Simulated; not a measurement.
Band-structure calculation, with input and output: HfMoC₂

- system: HfMoC₂ (R-3m, 4 atoms in the cell)
- method: DFT PBE, scalar-relativistic, plane waves, PAW, no spin polarisation

The structure was made by a generator, so it may or may not be a known phase. Figures and captions count atoms from 1; the log counts them from 0 in places.

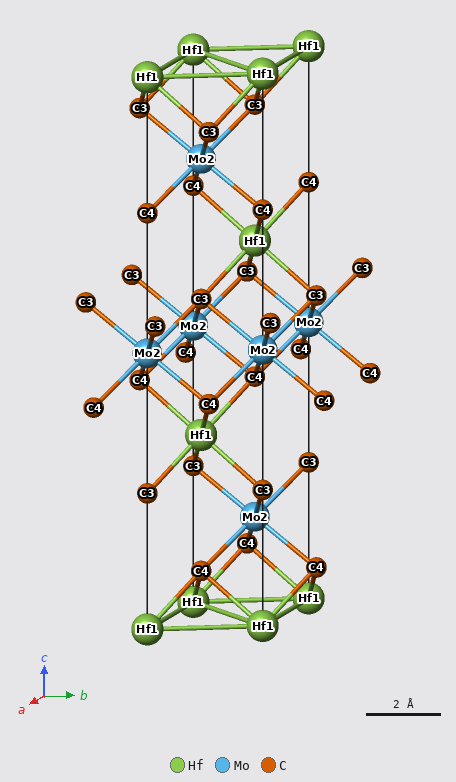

*The structure (ball-and-stick view of the cell 3 times as large as that of the calculation, set on its symmetry axes, seen slightly off an axis; bonded neighbours outside the cell are drawn too; atoms are numbered from 1 in the order of the input). An atom can appear more than once, as a periodic image.*

### The input
```yaml
crystal:
  lattice:
    - [1.5859400122, 0.915642893, 5.2085779]
    - [-1.5859400122, 0.915642893, 5.2085779]
    - [0.0, -1.8312857859, 5.2085779]
  atoms:
    - { symbol: Hf, position: [0.0, 0.0, 0.0] }
    - { symbol: Mo, position: [0.5, 0.5, 0.5] }
    - { symbol: C, position: [0.24629, 0.24629, 0.24629] }
    - { symbol: C, position: [0.75371, 0.75371, 0.75371] }
basis:
  ecutwfc: 420
kpoints:
  mp_grid: { grid: [18, 18, 18] }
  band_path:
    path:
      - [[0.0, 0.0, 0.0], [0.5, 0.5, 0.5], [0.8127307, 0.1872693, 0.5]]
      - [[0.5, -0.1872693, 0.1872693], [0.5, 0.0, 0.0], [0.0, 0.0, 0.0], [0.34363465, -0.34363465, 0.0]]
      - [[0.65636535, 0.0, 0.34363465], [0.5, 0.0, 0.5], [0.0, 0.0, 0.0]]
    npoints: 14
hamiltonian:
  xc: pbe
scf:
  occupations: { method: gaussian, width: 0.1 }
  n_extra_bands: 10
output:
  forces: true
  stress: true
  eigenvalues: true
  populations: true
  dos: { projected: true, de: 0.02, nscf_kmesh: { grid: [22, 22, 22] } }
  bader: true
  write_density: true
  write_potential: true
  elf: true
  volumetric_format: npy
```

Launched with:
```bash
dft run input.yaml --threads 1 --pin off --max-ram 3072MiB --backend cpu --events-out ev --progress --plain --runs-dir out
```

### Log
```
basis.fft_grid_basis auto: the FFT boxes are laid along the combinations [[1, -1, 0], [0, 1, 0], [0, -1, 1]] of the cell's own vectors, 3.172, 5.521 and 3.172 Å long. The dense box has 24×40×24 points. Along the cell's own vectors, as sized, it would have 40×40×40, 2.78 times as many. Of the 12 symmetry operations that the crystal satisfies within crystal.symmetry.tolerance (time reversal apart; of a slab, those that keep its plane) the dense box along the cell's own vectors carries 12, and the one as laid loses 8 of those. basis.fft_grid_basis: typed keeps the cell's own vectors: state it where this run's energies or levels are differenced outside the engine with another run's, or held beside a run that keeps those vectors. Those combinations have planes normal to reciprocal vector 3, as the cell's own vectors have. Each planar average written beside output.write_density, output.write_potential has a row for each plane of the box: 24. The volumetric files lie along those combinations, not along the cell's own vectors: a cube or XSF file states them, and fields.json those of NumPy files.
scf.n_extra_bands = 10 over 24 filled bands (N_el = 48.0): the run solves 34 bands
Engine: dft, aarch64-unknown-linux-gnu
Pseudopotentials: kind: paw
Pseudopotential: Hf, paw, valence charge 26, recommended cutoff 420 eV (normal), Hf.paw
Pseudopotential: Mo, paw, valence charge 14, recommended cutoff 420 eV (normal), Mo.paw
Pseudopotential: C, paw, valence charge 4, recommended cutoff 420 eV (normal), C.paw
Functional definition: PBE
  parameter kappa = 0.804
  parameter beta = 0.06672455060314922
  exchange = pbe_x(kappa = kappa, mu = beta*pi^2/3)
  correlation = pbe_c(beta = beta)
Crystal: 4 atoms, lattice volume = 45.382 Å³
Basis set: ecut = 420 eV, 893 PW (Γ), FFT grids on a1−a2, a2, −a2+a3, exchange–correlation on 48×80×48 points (8 copies of the dense FFT grid, shifted against one another)
Bands: 34, of which v1, the nominal top of the filled ones, is band 24 counted from 1 (23 counted from 0)
Symmetry: 12 space group operations
Space group: R-3m (ITA 166), of the structure as read, at distance tolerance 3.6e-5 Å
k-points: 580 of 5832
Non-local potential: Hf, projectors of the file, l = 0: 3, l = 1: 2, l = 2: 2, l = 3: 3
Non-local potential: Mo, projectors of the file, l = 0: 3, l = 1: 2, l = 2: 2, l = 3: 1
Non-local potential: C, projectors of the file, l = 0: 2, l = 1: 2, l = 2: 1
PAW form: soft (Blöchl's): semilocal exchange-correlation on the pseudo side does not see the compensation charge
PAW one-centre angular grid: Hf, 590 points (default); XC on 64 Gauss nodes
PAW one-centre angular grid: Mo, 590 points (default); XC on 64 Gauss nodes
PAW one-centre angular grid: C, 110 points (default); XC on 64 Gauss nodes
Initial density: superposition of atomic densities (neutral atoms: chi_scale 0, normalization atom), corrected by the library's trained network
Initial wavefunctions: pseudopotential atomic-orbital guess
Functional: x = pbe(κ = 0.804, μ = 0.2195149727645171), c = pbe(β = 0.06672455060314922)
SCF iter   1: F=—  HF=-21180.986197 eV  |F-HF|=—  |Δ(HF+E_count)|=         —  Δρ=6.26e-3  dr2=1.65e-2  ethr=1.77e-3  ⟨swp⟩=5.1  Hψ=81101  notcnv=0  defer=855
preconditioner: auto → Kerker (q_TF=auto, 2.754 Å⁻¹)  [metal: Δε(μ)=0.004 eV  Ē_g=19.856 eV  σ=0.100 eV  W_gap=0.02  n_scr=16 (ndim 8)  ℏωp=36.6 eV  f_vac=0.000  D(μ)=1.30/eV (n_scr^D=2)]
SCF iter   2: F=—  HF=-21180.983572 eV  |F-HF|=—  |Δ(HF+E_count)|=   2.62e-3  Δρ=3.51e-3  dr2=5.80e-3  ethr=3.44e-5  ⟨swp⟩=1.2  Hψ=25011  notcnv=0  defer=914
SCF iter   3: F=—  HF=-21180.982344 eV  |F-HF|=—  |Δ(HF+E_count)|=   1.23e-3  Δρ=7.28e-4  dr2=3.37e-4  ethr=1.21e-5  ⟨swp⟩=2.0  Hψ=27128  notcnv=0  defer=914
SCF iter   4: F=—  HF=-21180.982054 eV  |F-HF|=—  |Δ(HF+E_count)|=   2.90e-4  Δρ=4.63e-4  dr2=6.69e-5  ethr=7.02e-7  ⟨swp⟩=2.0  Hψ=31203  notcnv=0  defer=914
SCF iter   5: F=—  HF=-21180.982059 eV  |F-HF|=—  |Δ(HF+E_count)|=   4.79e-6  Δρ=7.82e-5  dr2=2.62e-6  ethr=1.39e-7  ⟨swp⟩=2.2  Hψ=31120  notcnv=0  defer=914
SCF iter   6: F=-21180.982058 eV  HF=-21180.982058 eV  |F-HF|=1.24e-8  |Δ(HF+E_count)|=   4.13e-7  Δρ=1.35e-5  dr2=5.69e-8  ethr=2.08e-10  ⟨swp⟩=10.6  Hψ=134401  notcnv=0
SCF 1 converged in 6 iterations: F = -21180.982058 eV  dr2 = 5.69e-8
  greatest PAW one-centre occupation: 0.998 electrons in one spin orbital (limit 2), on the Hf atom at site 0 (counted from 0), in its partial waves of l = 0
```

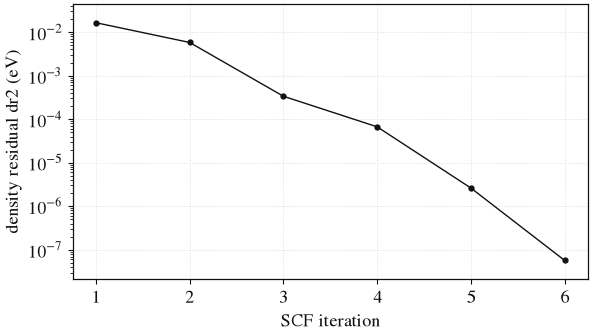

*Convergence of the self-consistent field: density residual dr2 against the SCF iteration.*

The residual falls at every step.

```
NSCF: frozen V_eff on 101 k-points
NSCF: frozen V_eff on 1024 k-points
SCF converged after 6 iterations
Free energy (F): -21180.982058 eV
Harris-Foulkes:  -21180.982058 eV  (|F-HF|=1.24e-8)
Internal energy: -21180.975524 eV  (E = F + TS)
E sigma→0 (E₀):  -21180.978791 eV
Entropy (-TS):   -0.006535 eV (-1.634 meV/atom)
Fermi energy:    20.775846 eV
--- Per-component energies (eV) ---
  E_band       = 87.544514
  E_kinetic    = 1042.154798
  E_local      = -6198.027120  (includes V_loc(G=0)·N_el)
  E_nonlocal   = -1048.963392
  E_hartree    = 2821.553555
  E_xc         = -581.582625
  E_vxc        = -617.109961  (∫ρ·V_xc dr)
  E_paw        = -10326.453462  (= ΣΔE_a)
  E_vpaw       = 1266.383445  (= ΣTr[D̂ρ^β])
  E_aug_tail   = 0.000067  (compensation charges beyond the density's cutoff)
  E_ewald      = -6889.657345
  E_smearing   = -0.006535  (= −TS)
  E_closure    = -0.000000  (closes the sum)
  Σ components = -21180.982058   (vs F -21180.982058, Δ=0.00e0)
--- Forces (eV/Å), atoms counted from 1 ---
  atom   1  Hf     0.00000000    -0.00000000     0.00000000
  atom   2  Mo    -0.00000000     0.00000000    -0.00000000
  atom   3  C      0.00000000    -0.00000000    -0.00054946
  atom   4  C      0.00000000     0.00000000     0.00054946
  max |Σ_I F_I| component: 2.31e-18 eV/Å
--- Stress (GPa, compression-positive) ---
        0.009515       0.000000      -0.000000
        0.000000       0.009515      -0.000000
       -0.000000      -0.000000       0.007331
  P = ⅓ Tr σ = 0.0088 GPa (0.088 kbar)
--- Band table (eV; the first three rows and the last of 580) ---
  k-point 0: bands = ["-41.1571", "-41.0223", "-15.2036", "-15.0924", "-15.0924", "-9.9305", "-9.4701", "-9.4701", "7.1438", "8.9335", "9.0348", "9.0428", "9.0428", "9.0775", "9.0775", "9.1311", "11.1084", "13.1496", "15.7946", "15.7946", "19.4438", "19.4438", "19.6890", "20.7991", "20.8217", "20.8217", "21.6190", "21.6190", "24.2146", "24.2146", "24.8246", "26.8093", "27.9668", "30.3300"]
  k-point 1: bands = ["-41.1557", "-41.0212", "-15.2011", "-15.1045", "-15.0952", "-9.9271", "-9.4933", "-9.4751", "7.2161", "8.9349", "9.0359", "9.0430", "9.0439", "9.0760", "9.0771", "9.1288", "11.0331", "13.2438", "15.8362", "15.8451", "19.2236", "19.3036", "19.6559", "20.0228", "20.8532", "20.9799", "21.8084", "22.3911", "24.1393", "24.2210", "24.7575", "27.1046", "28.1157", "30.1326"]
  k-point 2: bands = ["-41.1517", "-41.0180", "-15.1937", "-15.1389", "-15.1031", "-9.9175", "-9.5596", "-9.4896", "7.4261", "8.9391", "9.0390", "9.0447", "9.0472", "9.0720", "9.0762", "9.1223", "10.8430", "13.4997", "15.9551", "15.9673", "18.5452", "18.9833", "19.1278", "19.7009", "20.9624", "21.3143", "22.2329", "23.0825", "24.2257", "24.2772", "24.6428", "27.7726", "28.5503", "29.6911"]
  k-point 579: bands = ["-41.1502", "-41.0293", "-15.1891", "-15.0924", "-15.0924", "-9.9660", "-9.4706", "-9.4706", "8.4766", "8.5996", "9.0333", "9.0394", "9.0394", "9.0759", "9.0759", "9.1211", "9.1311", "15.9684", "16.4916", "16.4916", "16.5716", "18.0810", "18.0810", "19.9928", "19.9928", "21.7364", "22.8232", "23.1145", "23.1145", "25.6615", "25.6615", "27.4610", "27.4610", "29.3175"]
--- Löwdin populations: 4 sites ---
  site symbol       q [e]
     0     Hf     25.2978
     1     Mo     13.2598
     2      C      4.6759
     3      C      4.6759
  spilling = 0.001890 (of n_electrons = 48.000000)
--- Bader charges: 4 sites ---
  site symbol  charge [e]  shift [e]
     0     Hf      1.9530     0.0008
     1     Mo      1.4258     0.0007
     2      C     -1.6893     0.0000
     3      C     -1.6895     0.0000
  estimated error of the sums over rays = 7.7e-4 e
```

### File bader_charges.tsv
```
# site	symbol	x_ang	y_ang	z_ang	partial_charge_e	electrons	volume_ang3	relative_density_drop	shared_charge_e	partial_wave_shift_e
# quadrature_error_electrons = 7.7e-4
0	Hf	0.0000	0.0000	0.0000	1.95302	70.04698	10.91	-	1.95302	0.00079
1	Mo	0.0000	0.0000	7.8129	1.42575	40.57425	11.72	-	1.42575	0.00070
2	C	0.0000	0.0000	3.8485	-1.68932	7.68932	11.37	-	-1.68932	0.00004
3	C	0.0000	0.0000	11.7773	-1.68946	7.68946	11.37	-	-1.68946	0.00004
```

### File populations.tsv
```
# site	symbol	l	j	q
# orbitals = lowdin
# n_electrons = 48.000000
# spilling = 0.001890
0	Hf	0_5S	-	1.943840
0	Hf	0_6S	-	0.444721
0	Hf	1_5P	-	5.979562
0	Hf	2_5D	-	2.940113
0	Hf	3_4F	-	13.989545
1	Mo	0_4S	-	1.943365
1	Mo	0_5S	-	0.430881
1	Mo	1_4P	-	5.984758
1	Mo	2_4D	-	4.900759
2	C	0_2S	-	1.286299
2	C	1_2P	-	3.389564
3	C	0_2S	-	1.286299
3	C	1_2P	-	3.389564
```

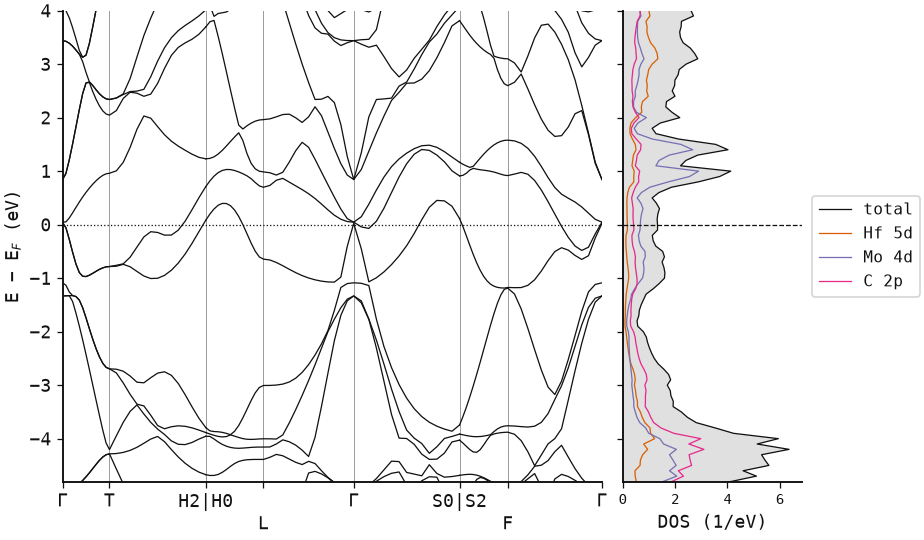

*Band structure along Γ–T–H2|H0–L–Γ–S0|S2–F–Γ and density of states (projected on Löwdin-orthogonalised atomic shells), with energies from the Fermi level.*

Bands cross the Fermi level: a metal at this level of theory.

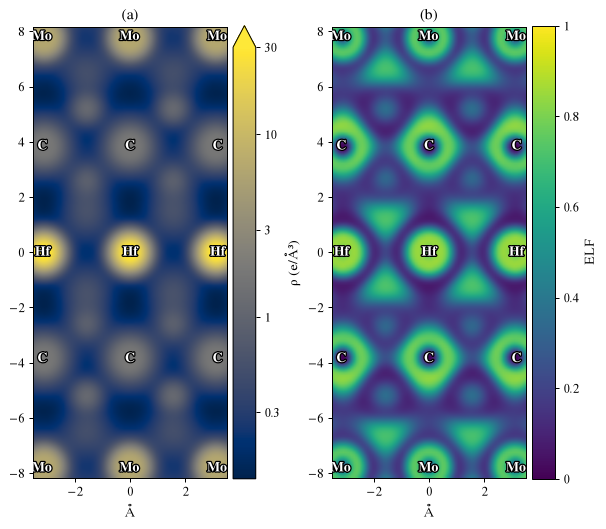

*(a) valence electron density; (b) electron localisation function on the (100) plane of the conventional cell.*

Atoms in the plane: Hf, Mo and C. Hf–Hf (3.17 Å): the density is about 0.2 e/Å³ at the midpoint; the ELF is about 0.20 at the midpoint (no shared electron pair). Away from the nuclei the density in this plane falls to 0.13 e/Å³ at its lowest. The strong features right at Hf and Mo lie inside the PAW spheres (semicore, d or f shells) and say nothing about bonding. In a PAW calculation such maps are meaningful between the atoms, not at the nuclei.

### Results in brief

| quantity | value |
| --- | --- |
| outcome | converged |
| space group (tolerance 0.01 Å) | R-3m (166) |
| electrons treated | 48 |
| free energy | −21180.9821 eV |
| Fermi energy | 20.776 eV |
| gap on the k-point mesh | none (metallic) |
| pressure | 0.01 GPa |
| largest force (length of the vector) | 0.001 eV/Å |
| hardware | 1 thread of Arm Neoverse V1, 24 GiB of memory available, shared host |
| wall time | 2.3 min |
| peak memory | 1.2 GiB |

### Notes

Spin–orbit coupling is left out, which matters for Hf.
